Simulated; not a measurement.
# BaTiO3 (model cell, started as cubic perovskite with Ti in the octahedra): following an unstable mode, part 2 of 3

Which phase does BaTiO3 (model cell, started as cubic perovskite with Ti in the octahedra) fall into along its unstable mode, and how much energy does it gain?

DFT PBEsol, scalar-relativistic, plane waves, PAW; PAW set soft_1.

So far, highest frequency on the path or at a solved wavevector (cm⁻¹): step 2 (the dispersion) 749. Also lowest frequency on the path (cm⁻¹): step 2 -188.

## Step 4: The mode frozen in, largest atomic shift 0.08 Å

The atoms are moved along the unstable eigenvector, the largest shift by 0.08 Å, with the cell fixed.

The input, input.yaml:

```yaml
crystal:
  lattice:
    - [3.9701498195, 0.0, 0.0]
    - [0.0, 3.9701498195, 0.0]
    - [0.0, 0.0, 7.940299639]
  atoms:
    - { symbol: Ba, position: [0.0, 0.0, 0.0] }
    - { symbol: Ba, position: [0.0, 0.0, 0.5] }
    - { symbol: Ti, position: [0.5142484654, 0.4857515346, 0.25] }
    - { symbol: Ti, position: [0.4857515346, 0.5142484654, 0.75] }
    - { symbol: O, position: [0.5, 0.5, 0.0] }
    - { symbol: O, position: [0.5, 0.5, 0.5] }
    - { symbol: O, position: [0.4922648422, 0.0133166561, 0.25] }
    - { symbol: O, position: [0.5077351578, -0.0133166561, 0.75] }
    - { symbol: O, position: [-0.0133166561, 0.5077351578, 0.25] }
    - { symbol: O, position: [0.0133166561, 0.4922648422, 0.75] }
kpoints:
  mp_grid: { grid: [6, 6, 4] }
hamiltonian:
  xc: pbesol
  pseudopotentials: { kind: paw, paw: { folder: soft_1 }, xc_functional: pbe }
scf:
  occupations: { method: gaussian, width: 0.02 }
output:
  forces: true
  stress: true
  eigenvalues: true
```

On the command line:

```console
dft run input.yaml --threads 4 --pin off --max-ram 16384MiB --backend cpu --events-out ev --progress --plain --runs-dir out
```

Numbers of over 12 decimals in the logs are rounded to 6 here.

Log:

```text
[...]
Crystal: 10 atoms, lattice volume = 125.156 Å³
Basis set: ecut = 420 eV, 2459 PW (Γ), exchange–correlation on 54×54×108 points (8 copies of the dense FFT grid, shifted against one another)
Bands: 50, of which v1, the nominal top of the filled ones, is band 40 counted from 1 (39 counted from 0)
Symmetry: 8 space group operations
[...]
k-points: 39 of 144
[...]
k-point 0: bands = [... 36 lower, 9.6273, 10.2113, 10.2585, 10.3705, 12.4275, 12.4782, 12.7122, 12.8797, ... 4 higher]
  k-point 1: bands = [... 36 lower, 9.7056, 9.9660, 10.0699, 10.1361, 12.7356, 12.7589, 12.7972, 12.8535, ... 4 higher]
  k-point 2: bands = [... 36 lower, 9.8084, 9.8084, 9.9022, 9.9022, 12.7930, 12.7930, 13.4396, 13.4396, ... 4 higher]
  k-point 38: bands = [... 36 lower, 9.9848, 9.9848, 10.3754, 10.3754, 14.5736, 14.5736, 14.6282, 14.6282, ... 4 higher]
[key lines of the parts left out:]
SCF converged after 8 iterations
Free energy (F): -20055.253558 eV
Fermi energy:    11.451026 eV
P = ⅓ Tr σ = 1.6055 GPa (16.055 kbar)
```

Wall time 4.7 s (4 threads of Arm Neoverse V1, shared host); peak memory 0.58 GiB.

This step gave:

```
pressure                         : 1.605 GPa
gap on the k-mesh                : 1.953 eV
energy from the undistorted cell : -0.923 meV/atom
```

The energy, extrapolated to zero smearing, is -0.92 meV/atom against the undistorted cell.

The run ends at a pressure of 1.61 GPa, with forces up to 0.13 eV/Å.

## Step 5: Energy along the mode, all amplitudes (two of the runs are shown above)

An imaginary frequency means negative curvature, so the energy should fall and then rise again as anharmonic terms take over.

Numbers from this step:

```yaml
depth_at_the_lowest_point_sampled: 0.923 meV/atom
largest_atomic_shift_at_that_point: 0.08 Å
```

The energy from the parent by largest atomic shift:

```csv
largest atomic shift (Å),energy from the parent (meV/atom)
0.0000,0
0.0400,-0.731
0.0800,-0.923
0.1400,11.5
```

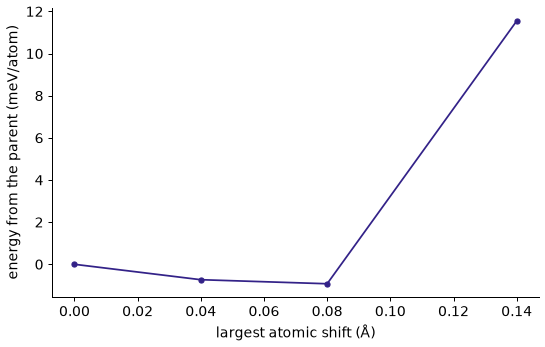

Energy from the parent against largest atomic shift.

Displacement at unit largest shift by atom:

```csv
atom,x (Å),y (Å),z (Å),size
Ba1,0.000,0.000,0.000,0.000
Ba2,0.000,0.000,0.000,0.000
Ti3,0.707,-0.707,0.000,1.000
Ti4,-0.707,0.707,0.000,1.000
O5,0.000,0.000,0.000,0.000
O6,0.000,0.000,0.000,0.000
O7,-0.384,0.661,0.000,0.764
O8,0.384,-0.661,0.000,0.764
O9,-0.661,0.384,0.000,0.764
O10,0.661,-0.384,0.000,0.764
```

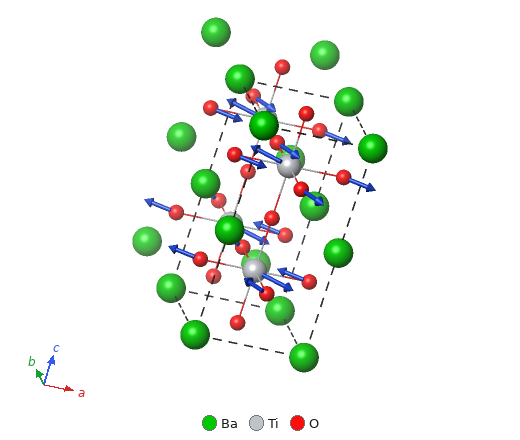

Displacement at unit largest shift as arrows, the longest 1.000 Å. 1×2×1 cells are drawn. Some periodic images of atoms are drawn too.

The lowest of the steps tried is at 0.08 Å, 0.923 meV/atom below the parent; the bottom of the well need not coincide with a step.

## Step 6: Relaxing from the distorted cell

Starting from the lowest point found, all atoms and the cell are let go, so that strain and other modes of the same symmetry can join in.

Changes to input.yaml since step 4:

```diff
@@ -22,3 +22,3 @@
 scf:
-  occupations: { method: gaussian, width: 0.02 }
+  occupations: { method: fixed }
 output:
@@ -27 +27,10 @@
   eigenvalues: true
+  write_density: true
+  write_potential: true
+  elf: true
+  volumetric_format: npy
+relax:
+  adjacent_minimum: "off"
+  f_tol: 0.002
+  max_steps: 120
+  cell: { stress_tol: 0.03 }
```

Log:

```text
[...]
Crystal: 10 atoms, lattice volume = 125.156 Å³
Basis set: ecut = 420 eV, 2459 PW (Γ), exchange–correlation on 54×54×108 points (8 copies of the dense FFT grid, shifted against one another)
Bands: 50, of which v1, the nominal top of the filled ones, is band 40 counted from 1 (39 counted from 0)
Symmetry: 8 space group operations
[...]
k-points: 39 of 144
[...]
SCF iter   1: F=—  HF=-20056.094276 eV  |F-HF|=—  |Δ(HF+E_count)|=         —  Δρ=5.57e-2  dr2=3.94e0  ethr=3.10e-3  ⟨swp⟩=4.8  Hψ=6408  notcnv=0  defer=238
[...]
SCF iter   9: F=-20055.253558 eV  HF=-20055.253558 eV  |F-HF|=1.93e-8  |Δ(HF+E_count)|=   4.78e-7  Δρ=7.33e-6  dr2=6.17e-8  ethr=1.25e-10  ⟨swp⟩=13.6  Hψ=15719  notcnv=0
SCF 1 converged in 9 iterations: F = -20055.253558 eV  dr2 = 6.17e-8
[...]
relax step   1: F+E_penalty+E_count = -20055.25355784 eV  Δ(F+E_penalty+E_count) = +0.000e0 eV  max|allowed force component| = 1.338e-1 eV/Å  Δτ_max = 0.0000 Å  P = +1.605 GPa  Ω = 125.156 Å³  (9 SCF iters, dr2 threshold 1.00e-7 eV, accepted)
Crystal: 10 atoms, lattice volume = 126.240 Å³
Basis set: ecut = 420 eV, 2463 PW (Γ), exchange–correlation on 54×54×108 points (8 copies of the dense FFT grid, shifted against one another)
[...]
iter 1 solved again at ethr=3.75e-6 eV; its pass at ethr=3.10e-3 eV (dr2=3.00e-3 eV) is discarded
[...]
SCF iter   6: F=-20055.258375 eV  HF=-20055.258375 eV  |F-HF|=2.74e-8  |Δ(HF+E_count)|=   1.02e-6  Δρ=1.59e-5  dr2=2.43e-7  ethr=1.25e-9  ⟨swp⟩=14.1  Hψ=15726  notcnv=0
SCF 2 converged in 6 iterations: F = -20055.258375 eV  dr2 = 2.43e-7
relax step   2: F+E_penalty+E_count = -20055.25837507 eV  Δ(F+E_penalty+E_count) = -4.817e-3 eV  max|allowed force component| = 3.463e-2 eV/Å  Δτ_max = 0.0215 Å  P = -0.039 GPa  Ω = 126.240 Å³  energy of the carried Pulay correction = -2.953e-3 eV  (6 SCF iters, dr2 threshold 1.00e-6 eV, accepted)
Crystal: 10 atoms, lattice volume = 126.332 Å³
Basis set: ecut = 420 eV, 2467 PW (Γ), exchange–correlation on 54×54×108 points (8 copies of the dense FFT grid, shifted against one another)
[...]
SCF iter   6: F=-20055.259651 eV  HF=-20055.259651 eV  |F-HF|=7.84e-9  |Δ(HF+E_count)|=   1.68e-7  Δρ=6.52e-6  dr2=3.46e-8  ethr=1.10e-9  ⟨swp⟩=8.9  Hψ=12264  notcnv=0
SCF 3 converged in 6 iterations: F = -20055.259651 eV  dr2 = 3.46e-8
relax step   3: F+E_penalty+E_count = -20055.25965136 eV  Δ(F+E_penalty+E_count) = -1.276e-3 eV  max|allowed force component| = 3.988e-3 eV/Å  Δτ_max = 0.0078 Å  P = -0.131 GPa  Ω = 126.332 Å³  energy of the carried Pulay correction = -3.202e-3 eV  (6 SCF iters, dr2 threshold 8.82e-7 eV, accepted)
[...]
relax step   4: F+E_penalty+E_count = -20055.26015217 eV  Δ(F+E_penalty+E_count) = -5.008e-4 eV  max|allowed force component| = 5.143e-3 eV/Å  Δτ_max = 0.0011 Å  P = -0.026 GPa  Ω = 126.262 Å³  energy of the carried Pulay correction = -3.013e-3 eV  (4 SCF iters, dr2 threshold 5.43e-7 eV, accepted)
[...]
relax step   5: F+E_penalty+E_count = -20055.25986020 eV  Δ(F+E_penalty+E_count) = +2.920e-4 eV  max|allowed force component| = 1.391e-2 eV/Å  Δτ_max = 0.0052 Å  P = -0.001 GPa  Ω = 126.355 Å³  energy of the carried Pulay correction = -3.263e-3 eV  (6 SCF iters, dr2 threshold 7.16e-8 eV, rejected (line search))
[...]
relax step   6: F+E_penalty+E_count = -20055.26026956 eV  Δ(F+E_penalty+E_count) = -1.174e-4 eV  max|allowed force component| = 9.805e-4 eV/Å  Δτ_max = 0.0013 Å  P = +0.012 GPa  Ω = 126.245 Å³  energy of the carried Pulay correction = -2.965e-3 eV  (9 SCF iters, accepted)
[...]
relax step   7: F+E_penalty+E_count = -20055.26022236 eV  Δ(F+E_penalty+E_count) = +4.721e-5 eV  max|allowed force component| = 3.897e-4 eV/Å  Δτ_max = 0.0005 Å  P = -0.002 GPa  Ω = 126.264 Å³  energy of the carried Pulay correction = -3.018e-3 eV  (5 SCF iters, dr2 threshold 5.78e-9 eV, accepted)
[...]
relax step   8: F+E_penalty+E_count = -20055.26351517 eV  Δ(F+E_penalty+E_count) = -3.293e-3 eV  max|allowed force component| = 5.119e-4 eV/Å  Δτ_max = 0.0000 Å  P = +0.037 GPa  Ω = 126.264 Å³  stress off target by 6.09e-2 GPa  SCF on the basis re-selected at this cell (its energy is not comparable with the rows above)  (7 SCF iters)
[...]
relax step   9: F+E_penalty+E_count = -20055.26340660 eV  Δ(F+E_penalty+E_count) = +1.086e-4 eV  max|allowed force component| = 2.141e-4 eV/Å  Δτ_max = 0.0007 Å  P = -0.000 GPa  Ω = 126.308 Å³  energy of the carried Pulay correction = -1.183e-4 eV  (6 SCF iters, dr2 threshold 9.27e-9 eV, accepted)
[...]
SCF iter   7: F=-20055.263493 eV  HF=-20055.263493 eV  |F-HF|=2.18e-11  |Δ(HF+E_count)|=  7.28e-12  Δρ=1.94e-7  dr2=2.36e-11  ethr=1.00e-12  ⟨swp⟩=12.0  Hψ=10469  notcnv=0
SCF 10 converged in 7 iterations: F = -20055.263493 eV  dr2 = 2.36e-11
relax step  10: F+E_penalty+E_count = -20055.26349324 eV  Δ(F+E_penalty+E_count) = -8.665e-5 eV  max|allowed force component| = 2.172e-4 eV/Å  Δτ_max = 0.0000 Å  P = +0.000 GPa  Ω = 126.308 Å³  stress off target by 2.12e-3 GPa  SCF on the basis re-selected at this cell (its energy is not comparable with the rows above)  (7 SCF iters)
[...]
SCF converged after 7 iterations
Free energy (F): -20055.263493 eV
[...]
Internal energy: -20055.263493 eV  (E = F + TS)
E sigma→0 (E₀):  -20055.263493 eV
Fermi energy:    10.344592 eV
[...]
--- Forces (eV/Å), atoms counted from 1 ---
  atom   1  Ba    -0.00000000     0.00000000     0.00000000
  atom   2  Ba    -0.00000000     0.00000000     0.00000000
  atom   3  Ti     0.00012030    -0.00012030    -0.00000000
  atom   4  Ti    -0.00012030     0.00012030     0.00000000
  atom   5  O     -0.00000000     0.00000000     0.00000000
  atom   6  O     -0.00000000     0.00000000     0.00000000
  atom   7  O      0.00013608     0.00021721     0.00000000
  atom   8  O     -0.00013608    -0.00021721    -0.00000000
  atom   9  O     -0.00021721    -0.00013608     0.00000000
  atom  10  O      0.00021721     0.00013608    -0.00000000
  max |Σ_I F_I| component: 1.04e-17 eV/Å
--- Stress (GPa, compression-positive) ---
        0.000999      -0.001126       0.000000
       -0.001126       0.000999       0.000000
        0.000000       0.000000      -0.000727
  P = ⅓ Tr σ = 0.0004 GPa (0.004 kbar)
--- Band table (eV; the first three rows and the last of 39) ---
  k-point 0: bands = [... 36 lower, 9.4909, 10.0652, 10.1101, 10.2195, 12.2961, 12.3416, 12.5664, 12.7343, ... 6 higher]
  k-point 1: bands = [... 36 lower, 9.5672, 9.8192, 9.9202, 9.9891, 12.5899, 12.6301, 12.6620, 12.7081, ... 6 higher]
  k-point 2: bands = [... 36 lower, 9.6540, 9.6540, 9.7593, 9.7593, 12.6476, 12.6476, 13.3143, 13.3143, ... 6 higher]
  k-point 38: bands = [... 36 lower, 9.8402, 9.8402, 10.2256, 10.2256, 14.3877, 14.3877, 14.4395, 14.4395, ... 6 higher]
--- Relaxed structure (8 steps of the walk, 7 accepted, 2 SCFs on fresh bases) ---
  F+E_penalty+E_count = -20055.26349324 eV   max|allowed force component| = 2.172e-4 eV/Å   (the final SCF, on the basis selected at the relaxed cell)
  cell:  # Å, volume = 126.3078 Å³
    - [3.992060, -0.00480265, 0.0]
    - [-0.00480265, 3.992060, 0.0]
    - [0.0, 0.0, 7.925685]
  atoms:
    - { symbol: Ba, position: [0, 0, 0] }
    - { symbol: Ba, position: [0, 0, 0.5] }
    - { symbol: Ti, position: [0.516973, 0.483027, 0.25] }
    - { symbol: Ti, position: [0.483027, 0.516973, 0.750000] }
    - { symbol: O, position: [0.5, 0.5, 0] }
    - { symbol: O, position: [0.5, 0.5, 0.5] }
    - { symbol: O, position: [0.494111, 0.011262, 0.25] }
    - { symbol: O, position: [0.505889, -0.011262, 0.750000] }
    - { symbol: O, position: [-0.011262, 0.505889, 0.25] }
    - { symbol: O, position: [0.011262, 0.494111, 0.750000] }
```

Wall time 54 s (4 threads); peak memory 0.62 GiB; 3.5 min of CPU time.

Relaxation path:

```csv
step,energy less that of the first step (eV),largest force component (eV/Å),pressure (GPa),volume (Å³)
1,0.0000,0.1338,1.61,125.16
2,-0.0048,0.0346,-0.04,126.24
3,-0.0061,0.0040,-0.13,126.33
4,-0.0066,0.0051,-0.03,126.26
5,-0.0063,0.0139,0.00,126.35
6,-0.0067,0.0010,0.01,126.24
7,-0.0067,0.0004,0.00,126.26
8*,-0.0100,0.0005,0.04,126.26
9,-0.0098,0.0002,0.00,126.31
10*,-0.0099,0.0002,0.00,126.31
```

Relaxation steps marked * repeat the geometry before them on a plane-wave basis chosen anew for their cell, so energy and pressure can jump there. Relaxation step 5 was tried and not accepted.

The run keeps the 8 symmetry operations that it works with, so distortions that break them were not tested.

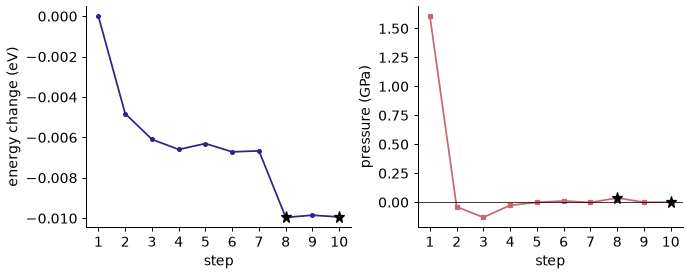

Energy and pressure along the relaxation. Stars mark steps on a basis chosen anew.

```csv
"conventional cell, symmetrised",before,after,change
a (Å),5.615,5.639,+0.4 %
b (Å),5.615,5.652,+0.7 %
c (Å),7.940,7.926,-0.2 %
volume (Å³/atom),12.52,12.63,+0.9 %
```

The atoms that moved most (Å, as changes of fractional coordinates times the final cell):

```csv
atom,dx,dy,dz,length
Ti3,0.011,-0.011,0.000,0.015
Ti4,-0.011,0.011,0.000,0.015
O8,-0.007,0.008,0.000,0.011
O10,-0.008,0.007,0.000,0.011
O9,0.008,-0.007,0.000,0.011
O7,0.007,-0.008,0.000,0.011
```

Numbers from this step:

* pressure: 4.24e-4 GPa
* gap on the k-mesh: 1.952 eV
* volume per atom: 12.63 Å³

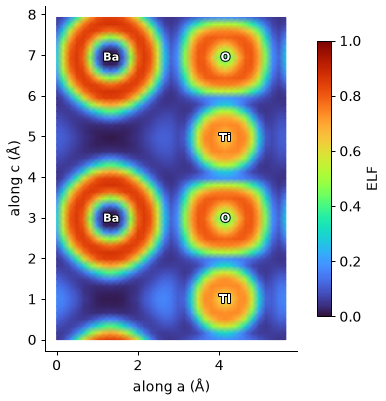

ELF in the ac plane of the conventional cell at fractional y = 0.017, with atoms of Ba and Ti and O within 0.2 Å of it. It is the smooth field of the valence electrons, not physical close to the nuclei. The map starts off the cell's origin, so that atoms lie inside it.

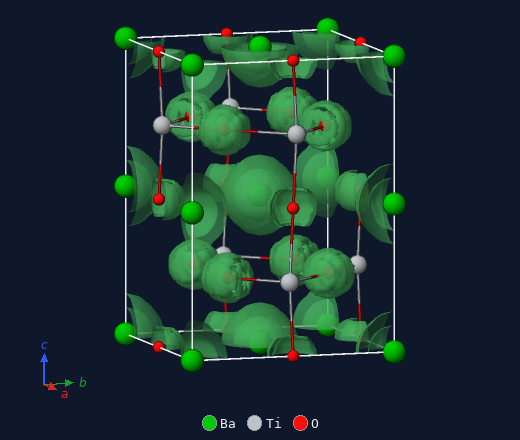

Surface of ELF = 0.8.

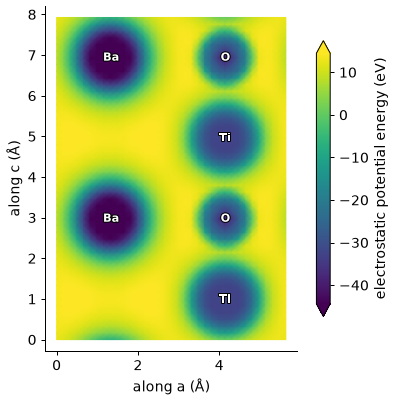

Electrostatic potential energy in the ac plane of the conventional cell at fractional y = 0.017, with atoms of Ba and Ti and O within 0.2 Å of it. With pseudopotentials it is smooth inside the atoms' cores, unlike the true potential. The map starts off the cell's origin, so that atoms lie inside it.

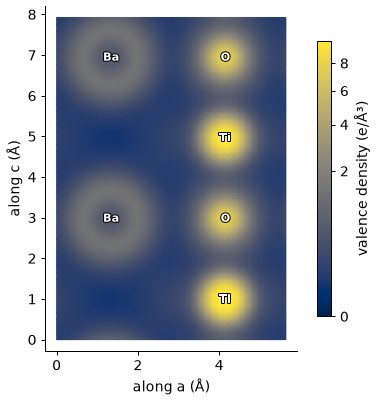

Valence density in the ac plane of the conventional cell at fractional y = 0.017, with atoms of Ba and Ti and O within 0.2 Å of it. It is the smooth field of the valence electrons, not physical close to the nuclei. The map starts off the cell's origin, so that atoms lie inside it. The colour scale is stretched toward low values.

The distorted start has space group Cmcm; the relaxation ends in Cmcm.

## Step 7: The new phase in its own primitive cell

The relaxed structure is symmetrised, reduced to its primitive cell and relaxed tightly, as its phonons need.

The input, input.yaml:

```yaml
crystal:
  lattice:
    - [2.8194166988, -2.8262086679, 0.0]
    - [2.8194166988, 2.8262086679, 0.0]
    - [0.0, 0.0, 7.9256852443]
  atoms:
    - { symbol: Ba, position: [0.0, 0.0, 0.0] }
    - { symbol: Ba, position: [0.0, 0.0, 0.5] }
    - { symbol: Ti, position: [0.5169727498, 0.4830272502, 0.25] }
    - { symbol: Ti, position: [0.4830272502, 0.5169727498, 0.75] }
    - { symbol: O, position: [0.5, 0.5, 0.0] }
    - { symbol: O, position: [0.5, 0.5, 0.5] }
    - { symbol: O, position: [0.4941110342, 0.0112624702, 0.25] }
    - { symbol: O, position: [0.5058889658, 0.9887375298, 0.75] }
    - { symbol: O, position: [0.9887375298, 0.5058889658, 0.25] }
    - { symbol: O, position: [0.0112624702, 0.4941110342, 0.75] }
kpoints:
  mp_grid: { grid: [6, 6, 4] }
hamiltonian:
  xc: pbesol
  pseudopotentials: { kind: paw, paw: { folder: soft_1 }, xc_functional: pbe }
scf:
  occupations: { method: fixed }
output:
  forces: true
  stress: true
  eigenvalues: true
relax:
  adjacent_minimum: "off"
  f_tol: 0.001
  max_steps: 60
  cell: { stress_tol: 0.01 }
```

Log:

```text
[...]
Crystal: 10 atoms, lattice volume = 126.308 Å³
Basis set: ecut = 420 eV, 2455 PW (Γ), exchange–correlation on 54×54×108 points (8 copies of the dense FFT grid, shifted against one another)
Bands: 50, of which v1, the nominal top of the filled ones, is band 40 counted from 1 (39 counted from 0)
Symmetry: 8 space group operations
[...]
k-points: 39 of 144
[...]
- { symbol: Ti, position: [0.5169727498, 0.4830272502, 0.250000] }
    - { symbol: Ti, position: [0.4830272502, 0.5169727498, 0.750000] }
    - { symbol: O, position: [0.5, 0.5, 0.0] }
    - { symbol: O, position: [0.5, 0.5, 0.500000] }
    - { symbol: O, position: [0.4941110342, 0.011262, 0.250000] }
    - { symbol: O, position: [0.5058889658, 0.9887375298, 0.750000] }
    - { symbol: O, position: [0.9887375298, 0.5058889658, 0.250000] }
    - { symbol: O, position: [0.011262, 0.4941110342, 0.750000] }
[key lines of the parts left out:]
SCF converged after 9 iterations
Free energy (F): -20055.263493 eV
Fermi energy:    10.344592 eV
P = ⅓ Tr σ = 0.0004 GPa (0.004 kbar)
```

Elapsed: 12 s, on 4 threads; peak memory 0.6 GiB.

Little changed from the start: no atom moved by 0.005 Å and no cell edge by 0.1 %.

This step gave:

```yaml
pressure: 4.27e-4 GPa
direct_gap_on_mesh: 2.077 eV
```

The largest force component left is 0.25 meV/Å and the pressure is 0.000 GPa, within the tolerances set. The cell now holds 12.63 Å³/atom.

(Part 2 of 3 ends here.)

[Logs are printed without paths, hosts, clocks, repeated set-up lines and the standing remarks that a program may print on its own settings, such as how far it seeks lower states.]

[Hosts, paths, dates, database ids (printed as entryN), source tags and the programs' standing remarks are cut or masked in the printed files.]
